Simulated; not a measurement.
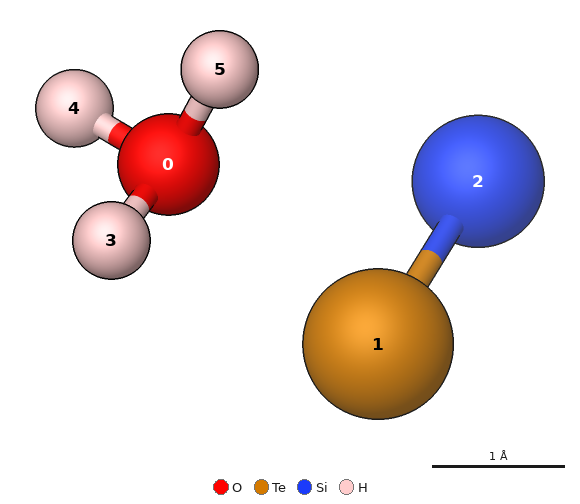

Starting geometry of the run. Atoms are numbered from 0, in the order of the input.

The calculation was set up as follows.

```yaml
crystal:
  periodic: [false, false, false]
  atoms:
    - {symbol: O, position_ang: [-0.223681, 0.560666, -0.294268]}
    - {symbol: Te, position_ang: [-0.271019, -1.871201, 0.272641]}
    - {symbol: Si, position_ang: [1.231358, -2.104259, 1.375963]}
    - {symbol: H, position_ang: [-0.981651, 0.758929, -0.866171]}
    - {symbol: H, position_ang: [0.559162, 0.869781, -0.776454]}
    - {symbol: H, position_ang: [-0.290620, 1.172361, 0.455564]}
basis:
  gaussian: {orbitals: def2-SVPD}
total_charge: -1
hamiltonian: {xc: pbe, dispersion: d4}
relax: {f_tol: 0.03, max_steps: 250}
```

It was started with:

```sh
dft run in.yaml --threads 2 --pin off --events-out ev --progress --plain --max-ram 4352MiB
```

Result (its end):

```
985 factors; their error is unknown
mean field -17256.50045579 eV, -634.1646948743 hartree, gradient 1.6e-5 eV, S^2 0.000000; 2 other end points of the search recorded, 0 dependent functions left out
the calculation of the forces begins
reference -17256.50050741 eV, -634.1646967711 hartree; 25, 25 occupied and 81, 81 virtual orbitals, 985 factors
Total energy: -17256.61920116 eV, -634.1690586862 hartree
Atom 0 at    -0.343879     2.053731    -0.727661 Å, force     0.006344    -0.004754    -0.004010 eV/Å
Atom 1 at    -0.628308    -2.246163     0.579188 Å, force     0.002730     0.005957     0.002399 eV/Å
Atom 2 at     1.290834    -3.330562     1.471654 Å, force     0.000426    -0.001376    -0.001243 eV/Å
Atom 3 at    -0.446023    -0.272979     0.127209 Å, force    -0.004227    -0.003822    -0.003553 eV/Å
Atom 4 at     0.610293     2.076140    -0.916520 Å, force    -0.002858     0.001908     0.003414 eV/Å
Atom 5 at    -0.459368     1.106110    -0.366595 Å, force    -0.002416     0.002087     0.002993 eV/Å
Dipole moment:    -0.193680    -0.375275    -0.061767 e Å
```

The calculation behind this (6 atoms in its input) needed 84 s of wall time on 2 threads of Arm Neoverse V2. The host was shared, and the program was a development build.
